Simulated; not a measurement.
**Molecular dynamics of ZrHBrCl3F (part 1 of 4)**

- system: ZrHBrCl3F
- method: RKS BLYP/def2-SVP

It belongs to a series of runs on one base structure; here: dynamics from the highest image of the converged band.

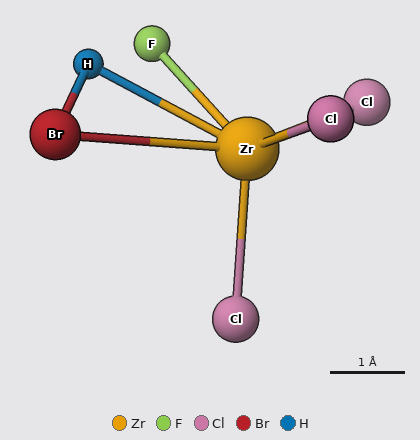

Fig. 1: The structure as given in the input (ball-and-stick view, seen at a tilt). Sticks mark near contacts. Bond lengths as drawn: Br–H 1.70 Å, Br–Zr 2.87 Å, Cl–Zr 2.35 to 2.36 Å, F–Zr 2.14 Å and H–Zr 2.45 Å.

Input
```yaml
crystal:
  periodic: [false, false, false]
  atoms:
    - { symbol: Zr, position_ang: [-0.319411, -0.000363, -0.043474] }
    - { symbol: F, position_ang: [-0.076545, 0.000826, 2.082223] }
    - { symbol: Cl, position_ang: [2.038303, -0.000704, -0.180164] }
    - { symbol: Cl, position_ang: [-0.86645, 1.922508, -1.276525] }
    - { symbol: Cl, position_ang: [-0.865271, -1.922573, -1.278155] }
    - { symbol: Br, position_ang: [-2.776937, 0.000195, 1.439308] }
    - { symbol: H, position_ang: [-1.265587, 0.00011, 2.218187] }
basis:
  gaussian: { orbitals: def2-SVP }
hamiltonian:
  xc: blyp
md:
  timestep: 0.5
  n_steps: 200
  ensemble: nve
  temperature: 100.0
  initial_velocities: maxwell_boltzmann
  seed: 5683
```

Run as:
```bash
dft run input.yaml --threads 4 --pin off --max-ram 5120MiB --backend cpu --events-out ev --progress --plain --runs-dir out
```

What the program printed
```
Engine: dft, aarch64-unknown-linux-gnu
Functional definition: BLYP
  parameter beta = 0.0042
  parameter a = 0.04918
  parameter b = 0.132
  parameter c = 0.2533
  parameter d = 0.349
  exchange = b88_x(beta = beta)
  correlation = lyp_c(a = a, b = b, c = c, d = d)
1414 factors; their error is unknown
mean field evaluation 1: about -111611.4744 eV, gradient 3.5e1 eV
mean field evaluation 2: about -111594.6927 eV, gradient 1.0e2 eV
mean field evaluation 4: about -111613.3644 eV, gradient 1.1e1 eV
mean field evaluation 8: about -111613.6973 eV, gradient 7.9e-2 eV
mean field evaluation 16: about -111613.5918 eV, gradient 5.8e-5 eV
mean field -111613.59184588 eV, -4101.7238459263 hartree, gradient 5.8e-5 eV, S^2 0.000000; 0 other end points of the search recorded, 0 dependent functions left out
the calculation of the forces begins
reference -111613.59229315 eV, -4101.7238623631 hartree; 54, 54 occupied and 82, 82 virtual orbitals, 1414 factors
md step     0: t =     0.00 fs  T =   100.0 K  F+E_penalty+E_count = -111613.59184588 eV  E_kin = 0.064630 eV  conserved = -111613.52721588 eV  (28 SCF iters)
these checks for a lower state are left out or cut short: starts, cluster_reference, orbital_swaps, neighbouring_geometries, increment
1414 factors; their error is unknown
mean field -111613.59180959 eV, -4101.7238445928 hartree, gradient 1.1e-5 eV, S^2 0.000000; 0 other end points of the search recorded, 0 dependent functions left out
the calculation of the forces begins
reference -111613.59225681 eV, -4101.7238610275 hartree; 54, 54 occupied and 82, 82 virtual orbitals, 1414 factors
md step     1: t =     0.50 fs  T =    99.9 K  F+E_penalty+E_count = -111613.59180959 eV  E_kin = 0.064594 eV  conserved = -111613.52721589 eV  (33 SCF iters)
[... from here on the SCF iterations and repeated set-up lines of each step are left out, up to the last step ...]
md step     2: t =     1.00 fs  T =    99.6 K  F+E_penalty+E_count = -111613.59155713 eV  E_kin = 0.064342 eV  conserved = -111613.52721529 eV  (32 SCF iters)
md step     3: t =     1.50 fs  T =    98.8 K  F+E_penalty+E_count = -111613.59109904 eV  E_kin = 0.063885 eV  conserved = -111613.52721410 eV  (32 SCF iters)
md step     4: t =     2.00 fs  T =    97.9 K  F+E_penalty+E_count = -111613.59045533 eV  E_kin = 0.063243 eV  conserved = -111613.52721237 eV  (33 SCF iters)
md step     5: t =     2.50 fs  T =    96.6 K  F+E_penalty+E_count = -111613.58965494 eV  E_kin = 0.062444 eV  conserved = -111613.52721052 eV  (33 SCF iters)
md step     6: t =     3.00 fs  T =    95.2 K  F+E_penalty+E_count = -111613.58873309 eV  E_kin = 0.061525 eV  conserved = -111613.52720797 eV  (25 SCF iters)
md step     7: t =     3.50 fs  T =    93.7 K  F+E_penalty+E_count = -111613.58773158 eV  E_kin = 0.060526 eV  conserved = -111613.52720520 eV  (25 SCF iters)
md step     8: t =     4.00 fs  T =    92.1 K  F+E_penalty+E_count = -111613.58669548 eV  E_kin = 0.059493 eV  conserved = -111613.52720235 eV  (25 SCF iters)
md step     9: t =     4.50 fs  T =    90.5 K  F+E_penalty+E_count = -111613.58567105 eV  E_kin = 0.058471 eV  conserved = -111613.52719956 eV  (26 SCF iters)
md step    10: t =     5.00 fs  T =    89.0 K  F+E_penalty+E_count = -111613.58470347 eV  E_kin = 0.057506 eV  conserved = -111613.52719698 eV  (26 SCF iters)
md step    11: t =     5.50 fs  T =    87.6 K  F+E_penalty+E_count = -111613.58383346 eV  E_kin = 0.056639 eV  conserved = -111613.52719400 eV  (26 SCF iters)
md step    12: t =     6.00 fs  T =    86.5 K  F+E_penalty+E_count = -111613.58309829 eV  E_kin = 0.055906 eV  conserved = -111613.52719244 eV  (26 SCF iters)
md step    13: t =     6.50 fs  T =    85.6 K  F+E_penalty+E_count = -111613.58252443 eV  E_kin = 0.055333 eV  conserved = -111613.52719133 eV  (26 SCF iters)
md step    14: t =     7.00 fs  T =    85.0 K  F+E_penalty+E_count = -111613.58212974 eV  E_kin = 0.054939 eV  conserved = -111613.52719091 eV  (26 SCF iters)
md step    15: t =     7.50 fs  T =    84.7 K  F+E_penalty+E_count = -111613.58192065 eV  E_kin = 0.054730 eV  conserved = -111613.52719093 eV  (25 SCF iters)
md step    16: t =     8.00 fs  T =    84.6 K  F+E_penalty+E_count = -111613.58189282 eV  E_kin = 0.054701 eV  conserved = -111613.52719196 eV  (25 SCF iters)
md step    17: t =     8.50 fs  T =    84.8 K  F+E_penalty+E_count = -111613.58202958 eV  E_kin = 0.054836 eV  conserved = -111613.52719368 eV  (25 SCF iters)
md step    18: t =     9.00 fs  T =    85.3 K  F+E_penalty+E_count = -111613.58230378 eV  E_kin = 0.055108 eV  conserved = -111613.52719596 eV  (24 SCF iters)
md step    19: t =     9.50 fs  T =    85.8 K  F+E_penalty+E_count = -111613.58267929 eV  E_kin = 0.055480 eV  conserved = -111613.52719889 eV  (24 SCF iters)
md step    20: t =    10.00 fs  T =    86.5 K  F+E_penalty+E_count = -111613.58311230 eV  E_kin = 0.055910 eV  conserved = -111613.52720189 eV  (29 SCF iters)
md step    21: t =    10.50 fs  T =    87.2 K  F+E_penalty+E_count = -111613.58355515 eV  E_kin = 0.056350 eV  conserved = -111613.52720499 eV  (26 SCF iters)
md step    22: t =    11.00 fs  T =    87.8 K  F+E_penalty+E_count = -111613.58395847 eV  E_kin = 0.056750 eV  conserved = -111613.52720800 eV  (25 SCF iters)
md step    23: t =    11.50 fs  T =    88.3 K  F+E_penalty+E_count = -111613.58427447 eV  E_kin = 0.057064 eV  conserved = -111613.52721072 eV  (25 SCF iters)
md step    24: t =    12.00 fs  T =    88.6 K  F+E_penalty+E_count = -111613.58445987 eV  E_kin = 0.057247 eV  conserved = -111613.52721282 eV  (24 SCF iters)
md step    25: t =    12.50 fs  T =    88.6 K  F+E_penalty+E_count = -111613.58447922 eV  E_kin = 0.057265 eV  conserved = -111613.52721446 eV  (26 SCF iters)
md step    26: t =    13.00 fs  T =    88.3 K  F+E_penalty+E_count = -111613.58430651 eV  E_kin = 0.057091 eV  conserved = -111613.52721560 eV  (25 SCF iters)
md step    27: t =    13.50 fs  T =    87.7 K  F+E_penalty+E_count = -111613.58392666 eV  E_kin = 0.056711 eV  conserved = -111613.52721575 eV  (25 SCF iters)
md step    28: t =    14.00 fs  T =    86.8 K  F+E_penalty+E_count = -111613.58333862 eV  E_kin = 0.056122 eV  conserved = -111613.52721616 eV  (25 SCF iters)
md step    29: t =    14.50 fs  T =    85.6 K  F+E_penalty+E_count = -111613.58255098 eV  E_kin = 0.055336 eV  conserved = -111613.52721510 eV  (25 SCF iters)
md step    30: t =    15.00 fs  T =    84.1 K  F+E_penalty+E_count = -111613.58158650 eV  E_kin = 0.054373 eV  conserved = -111613.52721302 eV  (25 SCF iters)
md step    31: t =    15.50 fs  T =    82.4 K  F+E_penalty+E_count = -111613.58047873 eV  E_kin = 0.053268 eV  conserved = -111613.52721039 eV  (25 SCF iters)
md step    32: t =    16.00 fs  T =    80.6 K  F+E_penalty+E_count = -111613.57926977 eV  E_kin = 0.052062 eV  conserved = -111613.52720734 eV  (25 SCF iters)
md step    33: t =    16.50 fs  T =    78.6 K  F+E_penalty+E_count = -111613.57800821 eV  E_kin = 0.050804 eV  conserved = -111613.52720406 eV  (25 SCF iters)
md step    34: t =    17.00 fs  T =    76.7 K  F+E_penalty+E_count = -111613.57674639 eV  E_kin = 0.049546 eV  conserved = -111613.52720074 eV  (24 SCF iters)
md step    35: t =    17.50 fs  T =    74.8 K  F+E_penalty+E_count = -111613.57553740 eV  E_kin = 0.048340 eV  conserved = -111613.52719755 eV  (24 SCF iters)
md step    36: t =    18.00 fs  T =    73.1 K  F+E_penalty+E_count = -111613.57443172 eV  E_kin = 0.047237 eV  conserved = -111613.52719431 eV  (24 SCF iters)
md step    37: t =    18.50 fs  T =    71.6 K  F+E_penalty+E_count = -111613.57347592 eV  E_kin = 0.046284 eV  conserved = -111613.52719191 eV  (24 SCF iters)
md step    38: t =    19.00 fs  T =    70.4 K  F+E_penalty+E_count = -111613.57270777 eV  E_kin = 0.045518 eV  conserved = -111613.52719014 eV  (21 SCF iters)
md step    39: t =    19.50 fs  T =    69.6 K  F+E_penalty+E_count = -111613.57215569 eV  E_kin = 0.044967 eV  conserved = -111613.52718909 eV  (21 SCF iters)
md step    40: t =    20.00 fs  T =    69.1 K  F+E_penalty+E_count = -111613.57183669 eV  E_kin = 0.044648 eV  conserved = -111613.52718881 eV  (24 SCF iters)
md step    41: t =    20.50 fs  T =    69.0 K  F+E_penalty+E_count = -111613.57175543 eV  E_kin = 0.044566 eV  conserved = -111613.52718932 eV  (24 SCF iters)
md step    42: t =    21.00 fs  T =    69.2 K  F+E_penalty+E_count = -111613.57190386 eV  E_kin = 0.044713 eV  conserved = -111613.52719060 eV  (25 SCF iters)
md step    43: t =    21.50 fs  T =    69.7 K  F+E_penalty+E_count = -111613.57226157 eV  E_kin = 0.045069 eV  conserved = -111613.52719260 eV  (25 SCF iters)
md step    44: t =    22.00 fs  T =    70.6 K  F+E_penalty+E_count = -111613.57279678 eV  E_kin = 0.045602 eV  conserved = -111613.52719521 eV  (29 SCF iters)
md step    45: t =    22.50 fs  T =    71.6 K  F+E_penalty+E_count = -111613.57346801 eV  E_kin = 0.046270 eV  conserved = -111613.52719830 eV  (25 SCF iters)
md step    46: t =    23.00 fs  T =    72.8 K  F+E_penalty+E_count = -111613.57422618 eV  E_kin = 0.047024 eV  conserved = -111613.52720173 eV  (25 SCF iters)
md step    47: t =    23.50 fs  T =    74.0 K  F+E_penalty+E_count = -111613.57501656 eV  E_kin = 0.047812 eV  conserved = -111613.52720456 eV  (25 SCF iters)
md step    48: t =    24.00 fs  T =    75.2 K  F+E_penalty+E_count = -111613.57578464 eV  E_kin = 0.048577 eV  conserved = -111613.52720804 eV  (26 SCF iters)
md step    49: t =    24.50 fs  T =    76.2 K  F+E_penalty+E_count = -111613.57647504 eV  E_kin = 0.049264 eV  conserved = -111613.52721128 eV  (32 SCF iters)
md step    50: t =    25.00 fs  T =    77.1 K  F+E_penalty+E_count = -111613.57703743 eV  E_kin = 0.049823 eV  conserved = -111613.52721403 eV  (32 SCF iters)
md step    51: t =    25.50 fs  T =    77.7 K  F+E_penalty+E_count = -111613.57742908 eV  E_kin = 0.050213 eV  conserved = -111613.52721615 eV  (32 SCF iters)
md step    52: t =    26.00 fs  T =    78.0 K  F+E_penalty+E_count = -111613.57761723 eV  E_kin = 0.050400 eV  conserved = -111613.52721710 eV  (32 SCF iters)
md step    53: t =    26.50 fs  T =    77.9 K  F+E_penalty+E_count = -111613.57758287 eV  E_kin = 0.050365 eV  conserved = -111613.52721752 eV  (32 SCF iters)
md step    54: t =    27.00 fs  T =    77.5 K  F+E_penalty+E_count = -111613.57732025 eV  E_kin = 0.050103 eV  conserved = -111613.52721699 eV  (33 SCF iters)
md step    55: t =    27.50 fs  T =    76.8 K  F+E_penalty+E_count = -111613.57683922 eV  E_kin = 0.049624 eV  conserved = -111613.52721550 eV  (32 SCF iters)
md step    56: t =    28.00 fs  T =    75.7 K  F+E_penalty+E_count = -111613.57616481 eV  E_kin = 0.048952 eV  conserved = -111613.52721313 eV  (32 SCF iters)
md step    57: t =    28.50 fs  T =    74.5 K  F+E_penalty+E_count = -111613.57533638 eV  E_kin = 0.048126 eV  conserved = -111613.52721027 eV  (33 SCF iters)
md step    58: t =    29.00 fs  T =    73.0 K  F+E_penalty+E_count = -111613.57440438 eV  E_kin = 0.047198 eV  conserved = -111613.52720657 eV  (32 SCF iters)
md step    59: t =    29.50 fs  T =    71.5 K  F+E_penalty+E_count = -111613.57342881 eV  E_kin = 0.046226 eV  conserved = -111613.52720257 eV  (25 SCF iters)
md step    60: t =    30.00 fs  T =    70.1 K  F+E_penalty+E_count = -111613.57247412 eV  E_kin = 0.045276 eV  conserved = -111613.52719854 eV  (25 SCF iters)
md step    61: t =    30.50 fs  T =    68.7 K  F+E_penalty+E_count = -111613.57160485 eV  E_kin = 0.044410 eV  conserved = -111613.52719481 eV  (25 SCF iters)
md step    62: t =    31.00 fs  T =    67.6 K  F+E_penalty+E_count = -111613.57088078 eV  E_kin = 0.043689 eV  conserved = -111613.52719166 eV  (25 SCF iters)
md step    63: t =    31.50 fs  T =    66.8 K  F+E_penalty+E_count = -111613.57035222 eV  E_kin = 0.043163 eV  conserved = -111613.52718935 eV  (26 SCF iters)
md step    64: t =    32.00 fs  T =    66.3 K  F+E_penalty+E_count = -111613.57005614 eV  E_kin = 0.042868 eV  conserved = -111613.52718823 eV  (24 SCF iters)
md step    65: t =    32.50 fs  T =    66.3 K  F+E_penalty+E_count = -111613.57001251 eV  E_kin = 0.042824 eV  conserved = -111613.52718810 eV  (29 SCF iters)
md step    66: t =    33.00 fs  T =    66.6 K  F+E_penalty+E_count = -111613.57022352 eV  E_kin = 0.043034 eV  conserved = -111613.52718912 eV  (21 SCF iters)
md step    67: t =    33.50 fs  T =    67.3 K  F+E_penalty+E_count = -111613.57067286 eV  E_kin = 0.043482 eV  conserved = -111613.52719124 eV  (22 SCF iters)
md step    68: t =    34.00 fs  T =    68.3 K  F+E_penalty+E_count = -111613.57132711 eV  E_kin = 0.044133 eV  conserved = -111613.52719425 eV  (25 SCF iters)
md step    69: t =    34.50 fs  T =    69.5 K  F+E_penalty+E_count = -111613.57213861 eV  E_kin = 0.044941 eV  conserved = -111613.52719790 eV  (24 SCF iters)
md step    70: t =    35.00 fs  T =    70.9 K  F+E_penalty+E_count = -111613.57304918 eV  E_kin = 0.045847 eV  conserved = -111613.52720192 eV  (24 SCF iters)
md step    71: t =    35.50 fs  T =    72.4 K  F+E_penalty+E_count = -111613.57399467 eV  E_kin = 0.046789 eV  conserved = -111613.52720602 eV  (25 SCF iters)
md step    72: t =    36.00 fs  T =    73.8 K  F+E_penalty+E_count = -111613.57490975 eV  E_kin = 0.047700 eV  conserved = -111613.52720990 eV  (25 SCF iters)
md step    73: t =    36.50 fs  T =    75.1 K  F+E_penalty+E_count = -111613.57573258 eV  E_kin = 0.048519 eV  conserved = -111613.52721329 eV  (25 SCF iters)
md step    74: t =    37.00 fs  T =    76.1 K  F+E_penalty+E_count = -111613.57640903 eV  E_kin = 0.049193 eV  conserved = -111613.52721597 eV  (26 SCF iters)
md step    75: t =    37.50 fs  T =    76.9 K  F+E_penalty+E_count = -111613.57689617 eV  E_kin = 0.049678 eV  conserved = -111613.52721780 eV  (26 SCF iters)
md step    76: t =    38.00 fs  T =    77.3 K  F+E_penalty+E_count = -111613.57716471 eV  E_kin = 0.049946 eV  conserved = -111613.52721850 eV  (24 SCF iters)
md step    77: t =    38.50 fs  T =    77.3 K  F+E_penalty+E_count = -111613.57720130 eV  E_kin = 0.049983 eV  conserved = -111613.52721835 eV  (25 SCF iters)
md step    78: t =    39.00 fs  T =    77.0 K  F+E_penalty+E_count = -111613.57700815 eV  E_kin = 0.049791 eV  conserved = -111613.52721723 eV  (26 SCF iters)
md step    79: t =    39.50 fs  T =    76.4 K  F+E_penalty+E_count = -111613.57660334 eV  E_kin = 0.049388 eV  conserved = -111613.52721519 eV  (25 SCF iters)
md step    80: t =    40.00 fs  T =    75.5 K  F+E_penalty+E_count = -111613.57601945 eV  E_kin = 0.048807 eV  conserved = -111613.52721238 eV  (25 SCF iters)
md step    81: t =    40.50 fs  T =    74.4 K  F+E_penalty+E_count = -111613.57530142 eV  E_kin = 0.048092 eV  conserved = -111613.52720896 eV  (25 SCF iters)
md step    82: t =    41.00 fs  T =    73.2 K  F+E_penalty+E_count = -111613.57450384 eV  E_kin = 0.047299 eV  conserved = -111613.52720515 eV  (26 SCF iters)
md step    83: t =    41.50 fs  T =    71.9 K  F+E_penalty+E_count = -111613.57368745 eV  E_kin = 0.046486 eV  conserved = -111613.52720118 eV  (26 SCF iters)
md step    84: t =    42.00 fs  T =    70.7 K  F+E_penalty+E_count = -111613.57291436 eV  E_kin = 0.045718 eV  conserved = -111613.52719632 eV  (26 SCF iters)
md step    85: t =    42.50 fs  T =    69.7 K  F+E_penalty+E_count = -111613.57224767 eV  E_kin = 0.045055 eV  conserved = -111613.52719287 eV  (25 SCF iters)
md step    86: t =    43.00 fs  T =    68.9 K  F+E_penalty+E_count = -111613.57174094 eV  E_kin = 0.044551 eV  conserved = -111613.52719008 eV  (25 SCF iters)
md step    87: t =    43.50 fs  T =    68.5 K  F+E_penalty+E_count = -111613.57143774 eV  E_kin = 0.044249 eV  conserved = -111613.52718831 eV  (32 SCF iters)
md step    88: t =    44.00 fs  T =    68.4 K  F+E_penalty+E_count = -111613.57136601 eV  E_kin = 0.044178 eV  conserved = -111613.52718779 eV  (30 SCF iters)
md step    89: t =    44.50 fs  T =    68.6 K  F+E_penalty+E_count = -111613.57153404 eV  E_kin = 0.044345 eV  conserved = -111613.52718876 eV  (32 SCF iters)
md step    90: t =    45.00 fs  T =    69.2 K  F+E_penalty+E_count = -111613.57192702 eV  E_kin = 0.044736 eV  conserved = -111613.52719140 eV  (33 SCF iters)
md step    91: t =    45.50 fs  T =    70.1 K  F+E_penalty+E_count = -111613.57250466 eV  E_kin = 0.045309 eV  conserved = -111613.52719573 eV  (33 SCF iters)
md step    92: t =    46.00 fs  T =    71.2 K  F+E_penalty+E_count = -111613.57320081 eV  E_kin = 0.045999 eV  conserved = -111613.52720176 eV  (32 SCF iters)
md step    93: t =    46.50 fs  T =    72.3 K  F+E_penalty+E_count = -111613.57392501 eV  E_kin = 0.046716 eV  conserved = -111613.52720916 eV  (33 SCF iters)
md step    94: t =    47.00 fs  T =    73.3 K  F+E_penalty+E_count = -111613.57456752 eV  E_kin = 0.047350 eV  conserved = -111613.52721717 eV  (33 SCF iters)
md step    95: t =    47.50 fs  T =    73.9 K  F+E_penalty+E_count = -111613.57500913 eV  E_kin = 0.047784 eV  conserved = -111613.52722539 eV  (31 SCF iters)
md step    96: t =    48.00 fs  T =    74.1 K  F+E_penalty+E_count = -111613.57513320 eV  E_kin = 0.047901 eV  conserved = -111613.52723248 eV  (32 SCF iters)
md step    97: t =    48.50 fs  T =    73.7 K  F+E_penalty+E_count = -111613.57484403 eV  E_kin = 0.047607 eV  conserved = -111613.52723712 eV  (32 SCF iters)
md step    98: t =    49.00 fs  T =    72.5 K  F+E_penalty+E_count = -111613.57408661 eV  E_kin = 0.046849 eV  conserved = -111613.52723801 eV  (32 SCF iters)
md step    99: t =    49.50 fs  T =    70.6 K  F+E_penalty+E_count = -111613.57286596 eV  E_kin = 0.045632 eV  conserved = -111613.52723415 eV  (32 SCF iters)
md step   100: t =    50.00 fs  T =    68.1 K  F+E_penalty+E_count = -111613.57126096 eV  E_kin = 0.044036 eV  conserved = -111613.52722529 eV  (31 SCF iters)
md step   101: t =    50.50 fs  T =    65.3 K  F+E_penalty+E_count = -111613.56942688 eV  E_kin = 0.042215 eV  conserved = -111613.52721221 eV  (31 SCF iters)
md step   102: t =    51.00 fs  T =    62.5 K  F+E_penalty+E_count = -111613.56758152 eV  E_kin = 0.040385 eV  conserved = -111613.52719688 eV  (32 SCF iters)
md step   103: t =    51.50 fs  T =    60.0 K  F+E_penalty+E_count = -111613.56597345 eV  E_kin = 0.038791 eV  conserved = -111613.52718228 eV  (31 SCF iters)
md step   104: t =    52.00 fs  T =    58.3 K  F+E_penalty+E_count = -111613.56483602 eV  E_kin = 0.037664 eV  conserved = -111613.52717166 eV  (25 SCF iters)
md step   105: t =    52.50 fs  T =    57.5 K  F+E_penalty+E_count = -111613.56433728 eV  E_kin = 0.037170 eV  conserved = -111613.52716767 eV  (26 SCF iters)
md step   106: t =    53.00 fs  T =    57.8 K  F+E_penalty+E_count = -111613.56453980 eV  E_kin = 0.037368 eV  conserved = -111613.52717151 eV  (21 SCF iters)
md step   107: t =    53.50 fs  T =    59.1 K  F+E_penalty+E_count = -111613.56538290 eV  E_kin = 0.038200 eV  conserved = -111613.52718248 eV  (25 SCF iters)
```

The BLYP/def2-SVP dynamics run behind this (7 atoms in its input) needed 5.7 min of wall time on 4 threads of Arm Neoverse V2, with a peak memory of 0.23 GiB. The host was shared, and the program was a development build.
